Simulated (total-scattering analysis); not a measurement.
# Neighbours in liquid InP

512 atoms of liquid InP at 1990 K were simulated by classical molecular dynamics, Vashishta potential (Branicio, Rino, Gan and Tsuzuki, J. Phys.: Condens. Matter 21, 095002 (2009)). The density is 3.74 g/cm³. All curves are averages over 5.2 ps.

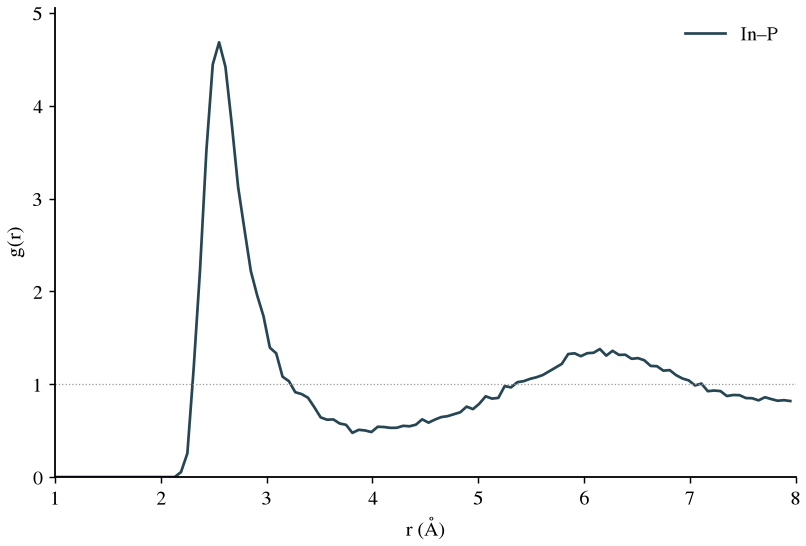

The In–P curve has its first peak at 2.56 Å and its first minimum at 3.92 Å. Counting up to there gives 4.57 P atoms around each In. g(r) doesn't fall to zero there (it stays at 0.50), so the count depends somewhat on where the shell is taken to end. At larger r the curves settle towards 1, since the order is only local. In–In and P–P are left out.

Cost of the run (LAMMPS, dynamics of 29004 steps in all, InP, 512 atoms): 18 s of wall time on 1 thread of Arm Neoverse V2, shared host.
